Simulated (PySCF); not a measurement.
# Run report: C₅H₈O₂, NMR shielding calculation

C₅H₈O₂ (2-methyltetrahydrofuran-3-one), computed with GIAO PBE0/6-311G** NMR shielding, non-relativistic, gas phase (PySCF 2.14.0).

The geometry comes from this level: GFN2-xTB. Figures and captions count atoms from 1; the log counts them from 0 in places.

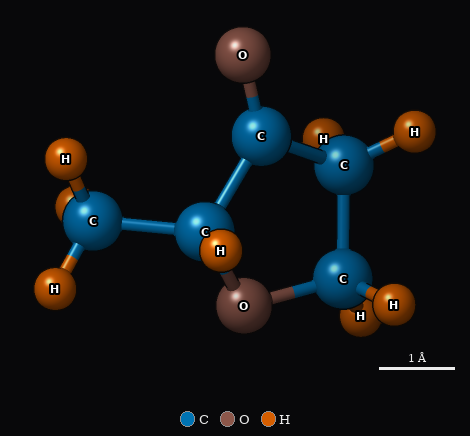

**Figure 1.** The structure (ball-and-stick view, seen at a tilt). Bond lengths as drawn: C–C 1.51 to 1.53 Å, C–H 1.09 to 1.11 Å and C–O 1.20 to 1.41 Å.

### Results in brief

```json
{"quantity": "outcome", "value": "converged"}
{"quantity": "total energy", "value": "−345.476864 hartree"}
{"quantity": "HOMO", "value": "−7.05 eV"}
{"quantity": "LUMO", "value": "−0.67 eV"}
{"quantity": "dipole moment", "value": "1.78 D"}
{"quantity": "isotropic shielding, C", "value": "−29.5 to 171.0 ppm"}
{"quantity": "isotropic shielding, O", "value": "−295.1 to 277.3 ppm"}
{"quantity": "isotropic shielding, H", "value": "27.5 to 31.2 ppm"}
{"quantity": "hardware", "value": "1 CPU thread, shared host"}
{"quantity": "wall time", "value": "18 s"}
{"quantity": "peak memory", "value": "0.77 GiB"}
```

Settings chosen away from the usual ones: PBE0/6-311G**.

### The input
```
{"job": {"kind": "nmr", "xc": "PBE0", "basis": "6-311G**", "pop": false}, "charge": 0, "multiplicity": 1}
C      2.032564    -0.203033    -0.299191
C      0.570207     0.086335    -0.612224
O     -0.195523    -1.101982    -0.606641
C     -1.507201    -0.783112    -0.185500
C     -1.360787     0.335554     0.845731
C     -0.077551     1.011565     0.413690
O      0.357810     2.062774     0.790858
H      2.469590    -0.810063    -1.086654
H      2.573946     0.735433    -0.215876
H      2.105232    -0.746234     0.639565
H      0.490792     0.584861    -1.595636
H     -2.104158    -0.435936    -1.042611
H     -1.951787    -1.696074     0.211060
H     -2.196975     1.030711     0.870244
H     -1.210572    -0.062810     1.851272
```

The first line tells a small driver script what to run in PySCF; the rest is the geometry in Å.

Launch command:
```bash
OMP_NUM_THREADS=1 python <driver script> task.json out
```

### Output
```
coarse grid: 12568 points
cycle   1  E = -345.3063006880  dE =  1.121e+00  |g| = 9.335e-01  |ddm| = 3.089e+00
cycle   2  E = -344.8653497496  dE =  4.410e-01  |g| = 1.801e+00  |ddm| = 2.376e+00
cycle   3  E = -345.4626727825  dE = -5.973e-01  |g| = 2.117e-01  |ddm| = 1.761e+00
cycle   4  E = -345.4709735614  dE = -8.301e-03  |g| = 9.137e-02  |ddm| = 2.192e-01
cycle   5  E = -345.4723485729  dE = -1.375e-03  |g| = 2.609e-02  |ddm| = 7.905e-02
cycle   6  E = -345.4724792851  dE = -1.307e-04  |g| = 5.675e-03  |ddm| = 2.097e-02
cycle   7  E = -345.4724851797  dE = -5.895e-06  |g| = 1.107e-03  |ddm| = 4.466e-03
final grid: 121432 points
cycle   8  E = -345.4768188514  dE = -2.143e-05  |g| = 1.575e-02  |ddm| = 3.025e-02
cycle   9  E = -345.4767138384  dE =  1.050e-04  |g| = 2.860e-02  |ddm| = 2.807e-02
cycle  10  E = -345.4768618260  dE = -1.480e-04  |g| = 3.109e-03  |ddm| = 2.039e-02
cycle  11  E = -345.4768635811  dE = -1.755e-06  |g| = 4.782e-04  |ddm| = 2.183e-03
cycle  12  E = -345.4768636120  dE = -3.082e-08  |g| = 2.206e-04  |ddm| = 5.031e-04
cycle  13  E = -345.4768636223  dE = -1.037e-08  |g| = 1.884e-05  |ddm| = 1.874e-04
cycle  14  E = -345.4768636224  dE = -8.060e-11  |g| = 6.391e-06  |ddm| = 2.518e-05
```

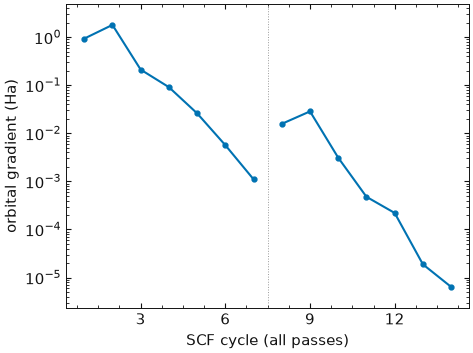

**Figure 2.** Convergence of the self-consistent field: orbital gradient against the SCF cycle. The dotted line marks the change from a coarse to the final integration grid. The first 7 cycles use a coarse grid, the final grid takes over at cycle 8, and the field converges after 14 cycles in all.

```
converged SCF energy = -345.4768636224

GIAO shielding tensors (ppm)
atom      isotropic    diamagn.    paramagn.     s11        s22        s33       span
  0 C      170.959     244.338     -73.379    154.467    168.418    189.991     35.524
  1 C      109.651     249.476    -139.825     92.194    102.110    134.650     42.456
  2 O      277.319     391.857    -114.538    215.495    298.008    318.456    102.961
  3 C      123.103     243.955    -120.852     88.547    107.493    173.268     84.722
  4 C      150.742     251.125    -100.384    132.533    147.306    172.386     39.852
  5 C      -29.469     250.439    -279.908    -98.134    -57.591     67.318    165.452
  6 O     -295.079     395.803    -690.882   -893.495   -387.937    396.194   1289.690
  7 H       30.616      29.023       1.593     26.713     28.581     36.555      9.842
  8 H       30.601      29.383       1.218     26.331     28.806     36.667     10.336
  9 H       31.170      29.620       1.550     27.391     29.875     36.244      8.853
 10 H       28.166      30.884      -2.718     24.320     27.975     32.202      7.882
 11 H       27.909      29.768      -1.859     22.767     27.274     33.685     10.918
 12 H       27.528      29.211      -1.683     23.810     26.217     32.558      8.748
 13 H       29.820      30.181      -0.362     26.480     28.153     34.826      8.346
 14 H       29.588      30.401      -0.813     26.393     27.750     34.620      8.227
```

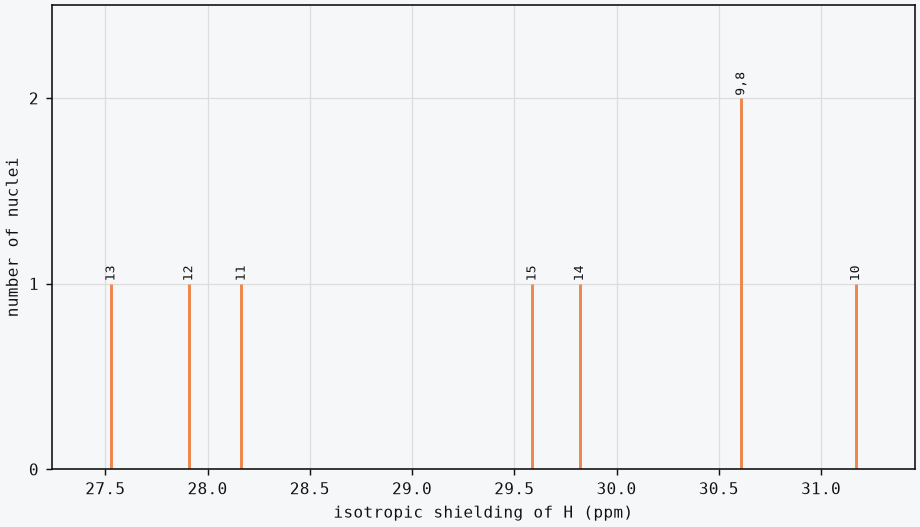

**Figure 3.** Isotropic shieldings of the hydrogen nuclei in this fixed geometry, labelled by atom number; shielding grows to the right, so chemical shift grows to the left. The least shielded is H13 (27.5 ppm), the most shielded H10 (31.2 ppm).

Hardware used: one thread of Arm Neoverse V2. The machine was shared with other jobs.
